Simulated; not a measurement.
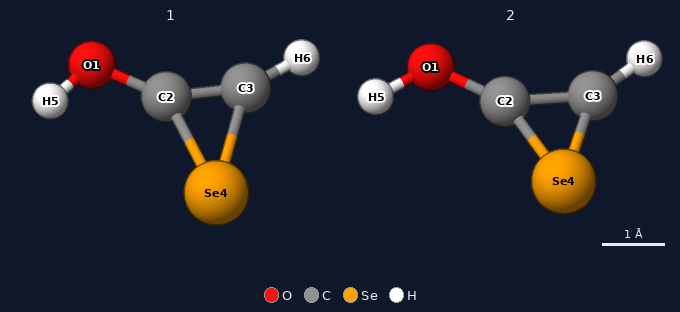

Two geometries of C2H2OSe (coarse preliminary run), drawn at one scale. One is the start of a relaxation, the other its converged end. The picture is a ball-and-stick view, seen at a tilt.

Theory: RKS PBE-D4/def2-SVP. Set-up: force threshold 0.03 eV/Å; at most 200 steps.

Which geometry has the lower energy?

Structure 1 is the relaxed one. The start comes from a force field. The energy falls by 56.3 kcal/mol in 7 geometry steps. The largest force component goes from 12 to 0.012 eV/Å. The largest move after the best rigid fit is that of Se4, 0.25 Å. Largest moves by element: Se 0.25 Å, H 0.25 Å, C 0.18 Å, O 0.04 Å. Near-neighbour distances that change, for instance: C3–Se4 1.699 → 2.055 Å, C2–Se4 1.752 → 1.965 Å, C2–C3 1.429 → 1.299 Å, O1–H5 1.077 → 0.977 Å. Among the angles between lasting bonds that change: C3–C2–Se4 63.6° → 74.9°, C2–Se4–C3 48.9° → 37.6°, O1–C2–Se4 150.4° → 139.4°.

The run behind this (6 atoms in its input) took 9.5 s of wall time on 2 threads of Arm Neoverse V2. Launch command: `dft run in.yaml --threads 2 --pin off --events-out ev --progress --plain --max-ram 4352MiB`. The host was shared with other jobs. The program was a development build.
